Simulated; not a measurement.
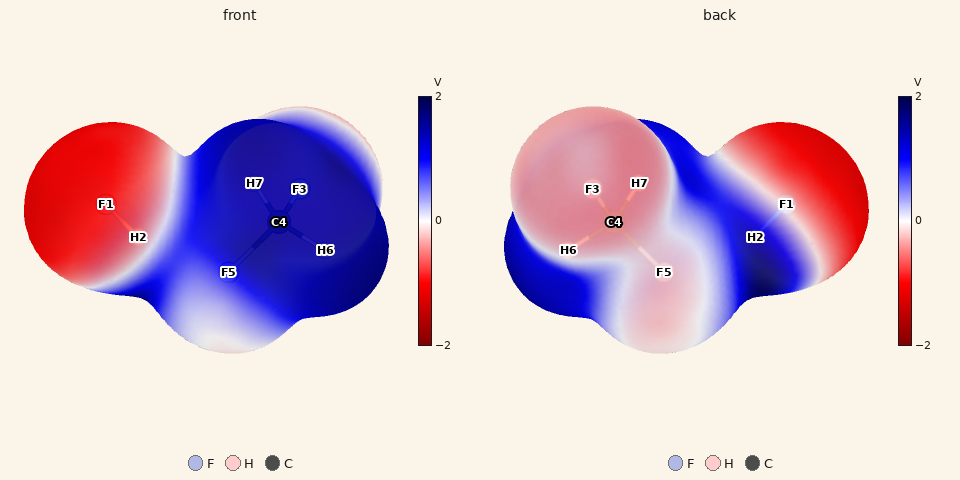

HF···CH₂F₂ (SMILES F.FCF). The molecular electrostatic potential painted on the density surface at 0.002 e/bohr³, seen from the front and from behind; red is negative and blue positive.

Geometry: PBE0-D4/def2-TZVP.

All numbers below come from RKS PBE0-D4/def2-TZVPPD.

```yaml
atoms:
  - { symbol: F, position_ang: [0.3004, 0.4456, -2.3534] }
  - { symbol: H, position_ang: [-0.3619, 0.2549, -1.7335] }
  - { symbol: F, position_ang: [0.2426, -1.3935, 1.1083] }
  - { symbol: C, position_ang: [0.0632, -0.0874, 0.8535] }
  - { symbol: F, position_ang: [-0.9897, 0.0343, -0.0167] }
  - { symbol: H, position_ang: [-0.2077, 0.4301, 1.7757] }
  - { symbol: H, position_ang: [0.9532, 0.3161, 0.3662] }
```

> Which sites attract a positive test charge, and which a negative one?

A positive charge is drawn to the negative regions and a negative charge to the positive ones. The most negative region (about −1.2 V) lies over F1, the most positive (about +1.9 V) over H2.

The PBE0-D4/def2-TZVPPD run behind this (7 atoms in its input) needed 1.7 s of wall time on 4 threads of Arm Neoverse V1. Launch command: `dft run in.yaml --threads 4 --pin off --events-out ev --progress --plain --max-ram 9574MiB`. The host was shared, so the time is rough. The program was a development build.
